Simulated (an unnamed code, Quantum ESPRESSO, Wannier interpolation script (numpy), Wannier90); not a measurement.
# Berry curvature and Hall response of free-standing square Cr monolayer, spacing 2.432 A, part 2 of 3

Aim: the intrinsic anomalous Hall and Nernst conductivities of free-standing square Cr monolayer, spacing 2.432 A, and how far they are converged.

Quantum ESPRESSO and Wannier90; PBEsol, plane waves, spinors with spin–orbit coupling; Wannier interpolation.

So far. Step 2 (The state with spin–orbit coupling): The run ends ferromagnetic, in the typed pattern.

## Step 7: Check of the interpolation

Level of this step: PBEsol plane-wave DFT on spinors with spin-orbit coupling, PseudoDojo norm-conserving fully relativistic potentials; Wannier interpolation (Wannier90).

Before any sum the model is held against the path.

w.win

```
(the same file with)
geninterp = true
```

Launch:

```console
OMP_NUM_THREADS=1 postw90.x w > geninterp.out
```

The log of the run:

```text
[excerpt: banners, tables of k-points and intermediate centres left out]
                                    SYSTEM
                                    ------
                              Lattice Vectors (Ang)
                    a_1     2.432000   0.000000   0.000000
                    a_2     0.000000   2.432000   0.000000
                    a_3     0.000000   0.000000  14.000000
                   Unit Cell Volume:      82.80474  (Ang^3)
                        Reciprocal-Space Vectors (Ang^-1)
                    b_1     2.583547   0.000000   0.000000
                    b_2     0.000000   2.583547   0.000000
                    b_3     0.000000   0.000000   0.448799
 *----------------------------------------------------------------------------*
 |   Site       Fractional Coordinate          Cartesian Coordinate (Ang)     |
 +----------------------------------------------------------------------------+
 | cr   1   0.00000   0.00000   0.50000   |    0.00000   0.00000   7.00000    |
 *----------------------------------------------------------------------------*
 *-------------------------------- POSTW90 -----------------------------------*
 |  Number of Wannier Functions               :                18             |
 |  Number of electrons per state             :                 1             |
 |  Scissor shift applied to conduction bands :             0.000             |
 |  Number of valence bands                   :       not defined             |
 |  Fermi energy (eV)                         :             0.000             |
 |  Output verbosity (1=low, 5=high)          :                 1             |
 |  Timing Level (1=low, 5=high)              :                 1             |
 |  Optimisation (0=memory, 3=speed)          :                 3             |
[... cut ...]
 *----------------------------------------------------------------------------*
 *----------------------------------------------------------------------------*
 *------------------------Generic Band Interpolation--------------------------*
 |  Compute Properties at given k-points      :                 T             |
 |  Calculate band gradients                  :                 F             |
 |  Write data into a single file             :                 T             |
 *----------------------------------------------------------------------------*
 *---------------------------------- K-MESH ----------------------------------*
 +----------------------------------------------------------------------------+
 |                    Distance to Nearest-Neighbour Shells                    |
 |                    ------------------------------------                    |
 |          Shell             Distance (Ang^-1)          Multiplicity         |
 |          -----             -----------------          ------------         |
 +----------------------------------------------------------------------------+
 | The b-vectors are chosen automatically                                     |
 | The following shells are used:                       1,  2                 |
 +----------------------------------------------------------------------------+
 |                        Shell   # Nearest-Neighbours                        |
 |                        -----   --------------------                        |
 |                          1               4                                 |
 |                          2               2                                 |
 +----------------------------------------------------------------------------+
 | Completeness relation is fully satisfied [Eq. (B1), PRB 56, 12847 (1997)]  |
 +----------------------------------------------------------------------------+
 |                  b_k Vectors (Ang^-1) and Weights (Ang^2)                  |
 |                  ----------------------------------------                  |
 |            No.         b_k(x)      b_k(y)      b_k(z)        w_b           |
 |            ---        --------------------------------     --------        |
 +----------------------------------------------------------------------------+
 |                           b_k Directions (Ang^-1)                          |
 |                           -----------------------                          |
 |            No.           x           y           z                         |
 |            ---        --------------------------------                     |
 +----------------------------------------------------------------------------+
 Reading restart information from file w.chk :
 written on   at 22:27:18 ... done
 *---------------------------------------------------------------------------*
 |                      Generic Band Interpolation routines                  |
 *---------------------------------------------------------------------------*
 |                                All done.                                  |
 *---------------------------------------------------------------------------*
 All done: postw90 exiting
```

Wannier model against the run's bands. Electronic bands along the path, in eV, zero at the Fermi level; # counts the bands kept:

```csv
point,#3,#4,#5,#6,#7,#8,#9,#10
Γ,-3.16,-2.08,-1.50,-0.23,0.33,0.57,0.61,0.85
X,-1.12,-0.86,-0.57,-0.05,0.83,1.07,1.53,1.75
M,-1.57,-1.53,-0.03,0.30,0.32,2.50,2.96,4.52
Γ,-3.16,-2.08,-1.50,-0.23,0.33,0.57,0.61,0.85
```

The same for DFT:

```csv
point,#3,#4,#5,#6,#7,#8,#9,#10
Γ,-3.16,-2.08,-1.50,-0.23,0.33,0.57,0.61,0.85
X,-1.12,-0.86,-0.57,-0.05,0.83,1.07,1.53,1.75
M,-1.57,-1.53,-0.03,0.30,0.32,2.50,2.96,4.50
Γ,-3.16,-2.08,-1.50,-0.23,0.33,0.57,0.61,0.85
```

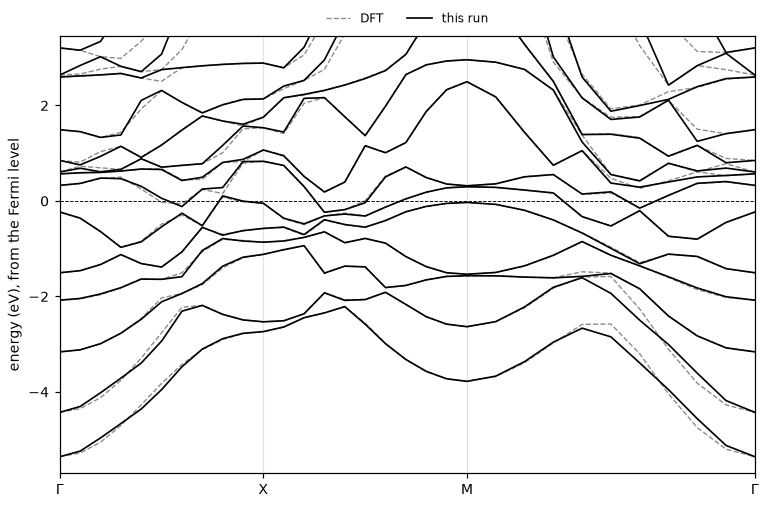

Electronic bands along the path; dashed: DFT.

Read from the output:

| Property | Result |
| --- | --- |
| miss along the path near the Fermi energy, r.m.s. | 0.0269 eV |
| miss along the path near the Fermi energy, largest | 0.1553 eV |

## Step 8: Hall conductivity by postw90

postw90 sums the same curvature point by point at zero temperature, here on a coarse mesh as a check of size and sign.

w.win

```
(the same file with)
berry = true
berry_task = ahc
berry_kmesh = 66 66 1
berry_curv_adpt_kmesh = 3
berry_curv_adpt_kmesh_thresh = 50
fermi_energy_min = -1.9991
fermi_energy_max = 0.0009
fermi_energy_step = 0.1
```

Launch:

```console
OMP_NUM_THREADS=1 mpirun -n 2 postw90.x w > ahc.out
```

The log of the run:

```text
[excerpt: banners, tables of k-points and intermediate centres left out]
                                    SYSTEM
                                    ------
                              Lattice Vectors (Ang)
                    a_1     2.432000   0.000000   0.000000
                    a_2     0.000000   2.432000   0.000000
                    a_3     0.000000   0.000000  14.000000
                   Unit Cell Volume:      82.80474  (Ang^3)
                        Reciprocal-Space Vectors (Ang^-1)
                    b_1     2.583547   0.000000   0.000000
                    b_2     0.000000   2.583547   0.000000
                    b_3     0.000000   0.000000   0.448799
 *----------------------------------------------------------------------------*
 |   Site       Fractional Coordinate          Cartesian Coordinate (Ang)     |
 +----------------------------------------------------------------------------+
 | cr   1   0.00000   0.00000   0.50000   |    0.00000   0.00000   7.00000    |
 *----------------------------------------------------------------------------*
 *-------------------------------- POSTW90 -----------------------------------*
 |  Number of Wannier Functions               :                18             |
 |  Number of electrons per state             :                 1             |
 |  Scissor shift applied to conduction bands :             0.000             |
 |  Number of valence bands                   :       not defined             |
 |  Fermi energy     :      21 steps from   -1.999 to    0.001 eV             |
 |  Output verbosity (1=low, 5=high)          :                 1             |
 |  Timing Level (1=low, 5=high)              :                 1             |
 |  Optimisation (0=memory, 3=speed)          :                 3             |
[... cut ...]
 ==========    -0.0000     0.0000   -45.0062
 Fermi energy (ev):   -0.9991
  Points triggering refinement:    4( 0.09%)
 AHC (S/cm)       x          y          z
 ==========    -0.0000     0.0000   -49.3032
 Fermi energy (ev):   -0.8991
  Points triggering refinement:   12( 0.28%)
 AHC (S/cm)       x          y          z
 ==========     0.0000    -0.0000  -124.8277
 Fermi energy (ev):   -0.7991
  Points triggering refinement:    0( 0.00%)
 AHC (S/cm)       x          y          z
 ==========    -0.0000     0.0000  -114.4933
 Fermi energy (ev):   -0.6991
  Points triggering refinement:   24( 0.55%)
 AHC (S/cm)       x          y          z
 ==========     0.0000    -0.0000  -348.6775
 Fermi energy (ev):   -0.5991
  Points triggering refinement:    4( 0.09%)
 AHC (S/cm)       x          y          z
 ==========    -0.0000     0.0000   -64.4129
 Fermi energy (ev):   -0.4991
  Points triggering refinement:    8( 0.18%)
 AHC (S/cm)       x          y          z
 ==========    -0.0000     0.0000   -90.9872
 Fermi energy (ev):   -0.3991
  Points triggering refinement:   40( 0.92%)
 AHC (S/cm)       x          y          z
 ==========    -0.0000     0.0000  -310.6259
 Fermi energy (ev):   -0.2991
  Points triggering refinement:    0( 0.00%)
 AHC (S/cm)       x          y          z
 ==========     0.0000     0.0000   -70.3597
 Fermi energy (ev):   -0.1991
  Points triggering refinement:    0( 0.00%)
 AHC (S/cm)       x          y          z
 ==========    -0.0000     0.0000   -27.2060
 Fermi energy (ev):   -0.0991
  Points triggering refinement:    0( 0.00%)
 AHC (S/cm)       x          y          z
 ==========    -0.0000     0.0000   -38.3730
 Fermi energy (ev):    0.0009
  Points triggering refinement:    4( 0.09%)
 AHC (S/cm)       x          y          z
 ==========    -0.0000     0.0000    14.1805
 All done: postw90 exiting
```

T = 0 K, mesh [66, 66, 1]. Table of anomalous Hall conductivity, xy by shift of the Fermi energy, zero at the Fermi energy typed for the model:

```csv
shift of the Fermi energy (eV),"anomalous Hall conductivity, xy (e²/h)"
-1.000,0.298
-0.900,0.387
-0.800,0.236
-0.700,0.693
-0.600,0.717
-0.500,0.036
-0.400,-0.266
-0.300,-1.31
-0.200,-0.317
-0.100,-0.163
0.000,-0.178
0.100,-0.451
0.200,-0.414
0.300,-1.26
0.400,-0.233
0.500,-0.329
0.600,-1.12
0.700,-0.254
0.800,-0.098
0.900,-0.139
1.000,0.051
```

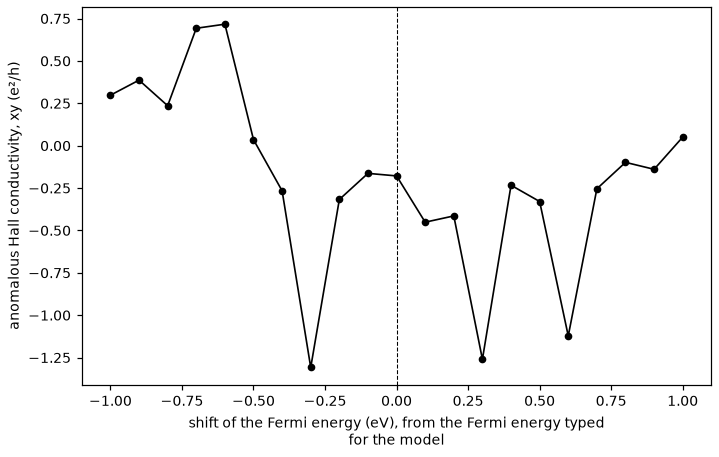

Anomalous Hall conductivity, xy against shift of the Fermi energy.

The scan is centred on the Fermi energy typed for the model. At zero temperature and on this coarse mesh it is a rough check: at zero shift it gives -0.178 against -0.210 from the script's dense sum, whose Fermi energy is moved by -43 meV.

(Continued in part 3 of 3.)

[Logs and program files are shortened in this print: banners, set-up blocks, solver, clock and traceback lines can be left out without a mark of their own.]

[Logs are printed without paths, hosts, clocks, repeated set-up lines and the standing remarks that a program may print on its own settings, such as how far it seeks lower states.]

[Hosts, paths, dates, database ids (printed as entryN), source tags and the programs' standing remarks are cut or masked in the printed files.]

[Where a cell is said to come from a database of computed structures, the database is the Materials Project.]

[Lattice constants of own cells that a recipe calls measured were typed without a cited source.]

[This study's Quantum ESPRESSO runs used version 7.5.]
